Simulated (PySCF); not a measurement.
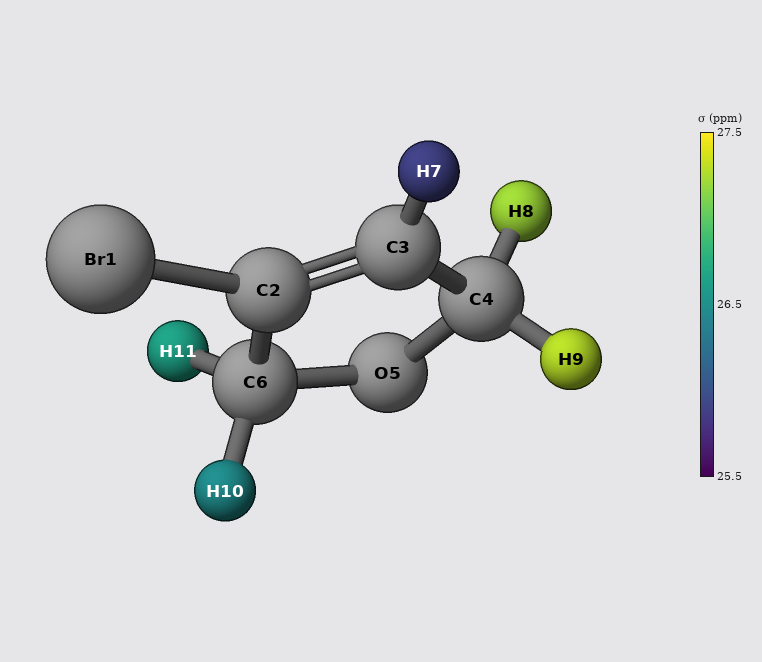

Atoms are coloured by their isotropic NMR shieldings (H only, the others grey). Geometry: a frame of a GFN2-xTB molecular-dynamics simulation, not a minimum. Method: GIAO PBE0/pcSseg-1 NMR shielding, non-relativistic, gas phase (PySCF 2.14.0).

**Which H atom is the most shielded (lowest chemical shift)?**

H9 (27.28 ppm).

**Which H atom is the least shielded (highest chemical shift)?**

H7 (25.89 ppm).

**How wide is the range of H shifts?**

1.39 ppm.

List the isotropic NMR shieldings of the H atoms.

```json
{"atom": "H7", "σ (ppm)": "25.89"}
{"atom": "H8", "σ (ppm)": "27.21"}
{"atom": "H9", "σ (ppm)": "27.28"}
{"atom": "H10", "σ (ppm)": "26.47"}
{"atom": "H11", "σ (ppm)": "26.66"}
```

Time and hardware: the PBE0/pcSseg-1 NMR shielding run behind this (11 atoms in its input) took 52 s of wall time on one thread (processor not recorded).
